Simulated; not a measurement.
# Is the response still linear at 0.3 V/Å? 1T-ZrSSe 6 layers, AA

The dipole of a slab grows in proportion to a weak field along its normal. Does the weak-field slope carry to a strong field?

How it was computed: unnamed code, plane waves with PAW datasets (the program's set soft_2), PBE-D3(BJ); atoms held at their relaxed places, 18 Å of vacuum, dipole correction, cell area 11.78 Å², 12×12 k-points, smearing 0.02585 eV. Without field the slab has a gap of 0.43 eV.

| run | field (V/Å) | dipole (e·Å) |
| --- | --- | --- |
| run 1 | −0.10 | −0.20024 |
| run 2 | 0.00 | 0.00255 |
| run 3 | 0.10 | 0.20289 |
| run 4 | 0.30 | ? |

Q: Estimate the withheld value from the rows shown.

A least-squares line through the 3 rows shown has slope 2.015650 and intercept 0.001733; no row lies more than 0.00082 e·Å off it. A perfect conductor with that slope would be 180.95 × 2.01565 / 11.78 = 30.96 Å thick. At 0.30 it gives 2.015650 × 0.30 + 0.001733 = 0.60643 e·Å, beyond the rows fitted. Rounding and scatter of the rows alone allow about ±0.00245 e·Å there.

The run itself gives 0.63823 e·Å: a miss of +0.03180 e·Å. That is 5.3 % of the induced dipole, a departure from the straight line; meanwhile the gap has gone from 0.43 eV to 0.05 eV.

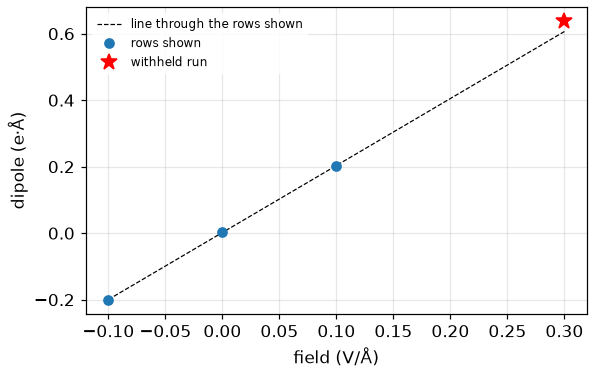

The fit and the withheld run.

Caveats: Ions are held, so this is the electronic response. Of the series that stay linear within 1 %, this collection keeps about one in seven, and it keeps all that bend. With a small gap or none the response hangs on mesh and smearing, which were not varied here.

Wall times in the study that this comes from, which may hold more runs than are used here (PBE-D3(BJ), ZrSeS, 18 atoms, k-mesh 12×12×1, cutoff 420 eV), all on 4 threads of Arm Neoverse V1, shared host:

| run | runs | wall time |
| --- | --- | --- |
| cell relaxation | 1 | 45 min |
| SCF, bands and DOS | 1 | 3.5 min |
| SCF and bands | 4 | 3.2 to 3.7 min each |
